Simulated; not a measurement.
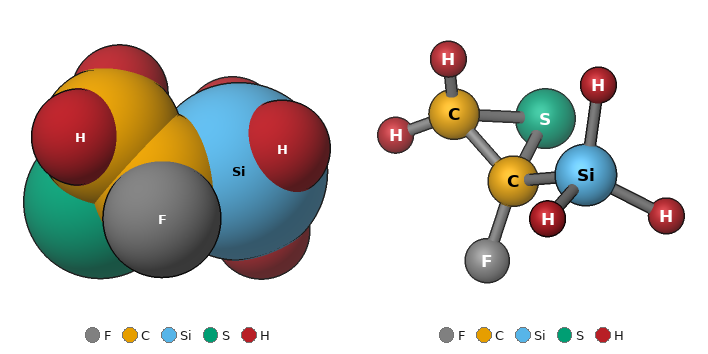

The same structure drawn twice, from different directions.

Computed geometry: PBE-D4/def2-SVP optimisation. No frequency run is at hand to confirm it as a minimum.

> What is the molecular formula?

C2H5FSSi, 10 atoms: 2 carbon, 5 hydrogen, 1 fluorine, 1 sulfur and 1 silicon.

> Give the symmetry (Schoenflies symbol).

C1.

> Name functional groups in it.

Among them: thioether, C–F bond, Si–H bond.

Run time: the run behind this (10 atoms in its input) took 10 s (wall time) on 4 threads (processor not recorded). The program was a development build.
